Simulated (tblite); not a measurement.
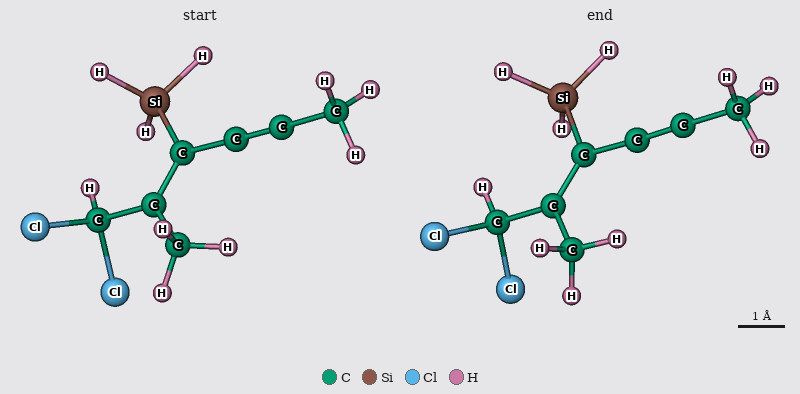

The structure of C$_{7}$H$_{10}$Cl$_{2}$Si before (left) and after (right) a relaxation, at one scale.

Style: ball-and-stick. Shown from a free direction.

Level of theory: GFN2-xTB geometry optimisation, gas phase in tblite. 

### Describe what moved and what it gained.

The energy falls by 0.410 eV in 107 geometry steps. An H atom moves most after the best rigid fit: 0.67 Å. Largest moves by element: H 0.67 Å, Cl 0.22 Å, Si 0.20 Å, C 0.18 Å. Among the contacts that change: C–Si 1.830 → 1.901 Å, C–C 1.452 → 1.411 Å, C–C 1.485 → 1.445 Å, C–H 1.121 → 1.089 Å. Bond angles that change, for instance: C–C–Si 122.0° → 114.3°, Cl–C–H 113.6° → 106.6°, C–C–C 122.3° → 115.6°. Among other motions, groups turn about C–C by about 25°. The run took 2.2 s on 1 thread of Arm Neoverse N1 (shared host).
